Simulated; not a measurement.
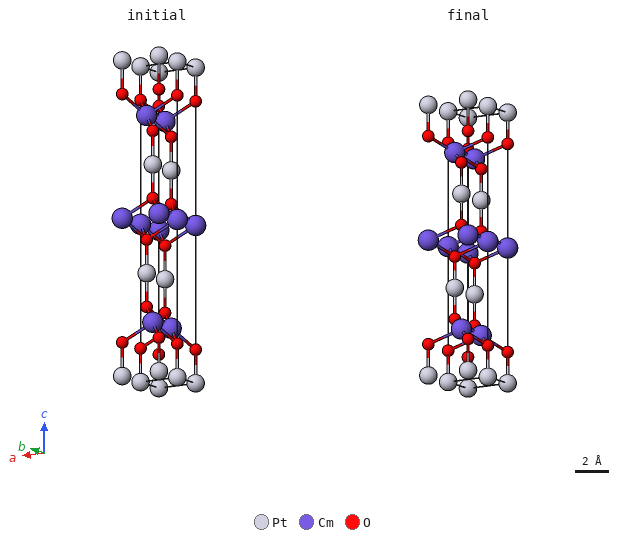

The structure of a crystal of CmPtO₂ (built on the delafossite type) (coarse preliminary run) before (left) and after (right) a relaxation, at one scale.

A ball-and-stick model of the conventional cell (3 times the calculation's cell), repeated 1 × 2 × 1 with one cell outlined, seen from a free direction. Lengths and directions refer to the drawn axes.

Level of theory: DFT PBEsol, scalar-relativistic, plane waves, PAW. Set-up: plane-wave cutoff 420 eV; k-point mesh 6 × 6 × 6; occupations gaussian; smearing width 0.05 eV; collinear spin; cell relaxed at fixed volume; force threshold 0.04 eV/Å; at most 40 steps.

What changed between the two?

Answer. After 7 accepted moves (9 points after the start) the energy has fallen by 0.436 eV per cell of the calculation. The largest force component goes from 0.62 to 0.0058 eV/Å. Pressure: −7.90 GPa at the start and −3.14 GPa at the end. The SCF was repeated twice at an unchanged geometry on a basis and grid sized afresh for the cell, which shifted the energy by 28.3 meV per cell of the calculation at most. The largest moves relative to the cell, 0.15 Å, are those of O atoms. Pt and Cm stay in place. The drawn cell changes at constant volume: a = b 3.475 → 3.753 Å (+8.0 %), c 19.680 → 16.874 Å (−14.3 %). Near-neighbour distances that change, for instance: O–Pt 2.098 → 1.949 Å. Among the angles between lasting bonds that change: O–Cm–O 96.5° → 107.1°, O–Cm–O 83.5° → 72.9°, Cm–O–Cm 96.5° → 107.1°. The space group stays R-3m (No. 166). The run may lie on a higher electronic state than the lowest, so the end point isn't shown to be the ground-state structure.

Cost: the PBEsol fixed-volume relaxation behind this (4 atoms in its input) took 20 s (wall time) on 4 threads (processor not recorded). The program was a development build.
